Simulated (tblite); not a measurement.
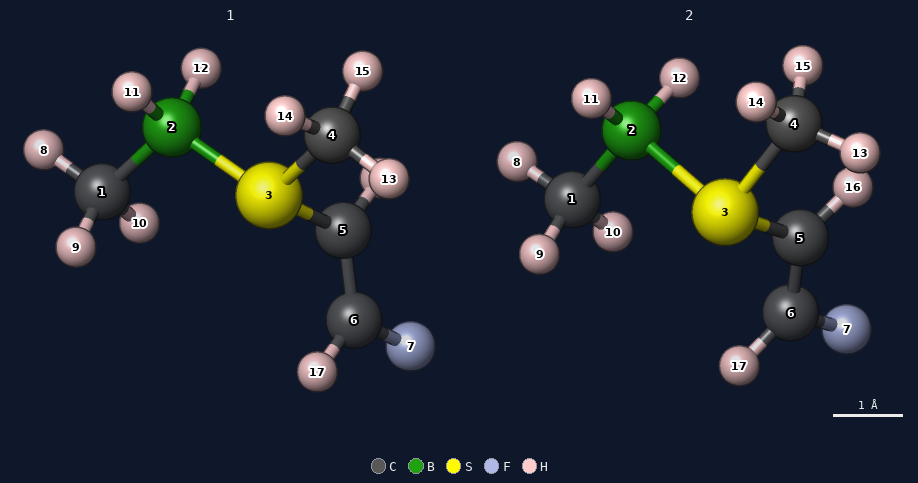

Two geometries of C₄H₁₀BFS, drawn at one scale. One is the start of a relaxation, the other its converged end. The picture is a ball-and-stick view, seen from a free direction.

The calculation used GFN2-xTB geometry optimisation, gas phase in tblite 0.8.0. 

Q: Which geometry has the lower energy?

A: Structure 2 is the relaxed one. The atom that moves furthest after the best rigid fit is H17 (0.78 Å). By element the largest moves are H 0.78 Å, S 0.45 Å, F 0.44 Å, C 0.37 Å, B 0.07 Å. Near-neighbour distances that change, for instance: B2–S3 1.839 → 2.051 Å, S3–C4 1.785 → 1.821 Å, C1–H10 1.118 → 1.090 Å, C5–C6 1.341 → 1.322 Å. Bond angles that change, for instance: B2–S3–C4 112.4° → 99.8°, C4–S3–C5 110.3° → 98.5°, B2–S3–C5 111.1° → 99.7°. Among other motions, groups turn about S3–C5 by about 35°. The energy falls by 17.1 kcal/mol in 128 geometry steps. The run took 2.5 s on 1 thread of Intel(R) Xeon(R) Processor @ 2.50GHz, on a shared host.
